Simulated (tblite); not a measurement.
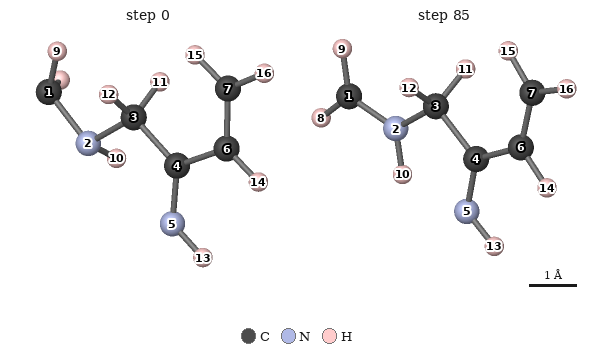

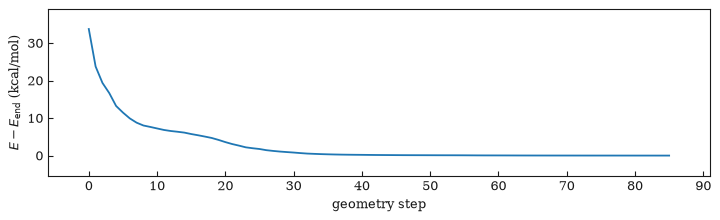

First and last geometry of a relaxation of C5H9N2 (multiplicity 2), with the history of the run. Style: ball-and-stick. Shown from a free direction.

Method: tblite 0.8.0, GFN2-xTB geometry optimisation, gas phase. 

> Read the history and describe the run.

It converged. H8 moves most after the best rigid fit: 1.11 Å. Largest moves by element: H 1.11 Å, N 0.43 Å, C 0.35 Å. Among the contacts that change: C1–N2 1.469 → 1.343 Å, N2–H10 1.079 → 1.017 Å, C1–H8 1.110 → 1.070 Å, C4–C6 1.475 → 1.440 Å. Bond angles that change, for instance: C1–N2–C3 107.0° → 125.3°, C1–N2–H10 108.4° → 122.4°, C4–C6–C7 114.6° → 126.6°. Over 85 geometry steps the energy falls by 33.7 kcal/mol.

The GFN2-xTB geometry optimisation behind this (16 atoms in its input) needed 0.51 s on one thread of Arm Neoverse V1, with a peak memory of 0.17 GiB. The host was shared with other jobs, which can slow a run.
